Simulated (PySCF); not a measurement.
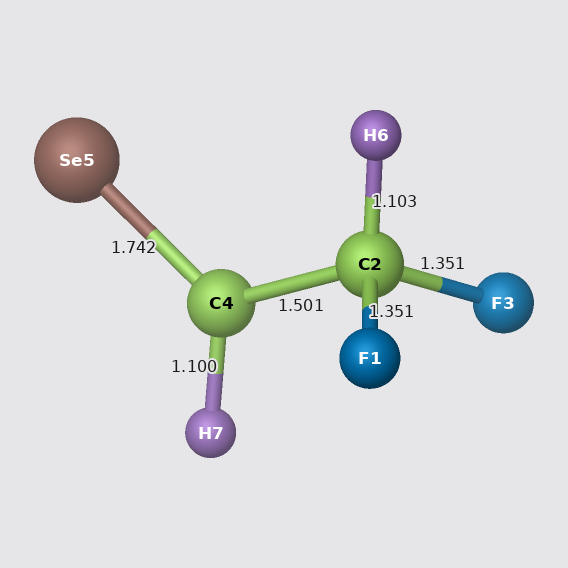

The numbers beside the sticks are distances in Å. Sticks don't show bond order. The computed structure is the end point of a PBE0-D3(BJ)/def2-SVP optimisation. No frequency run is at hand to confirm it as a minimum.

Which of the marked bonds are single, double, triple or aromatic?

Answer. F1–C2 single; C2–F3 single; C2–C4 single; C2–H6 single; C4–Se5 double; C4–H7 single.

Give the structure as SMILES.

Answer. FC(F)C=[Se]

The PBE0-D3(BJ)/def2-SVP geometry optimisation behind this (7 atoms in its input) took 23 s of wall time on one thread (processor not recorded).
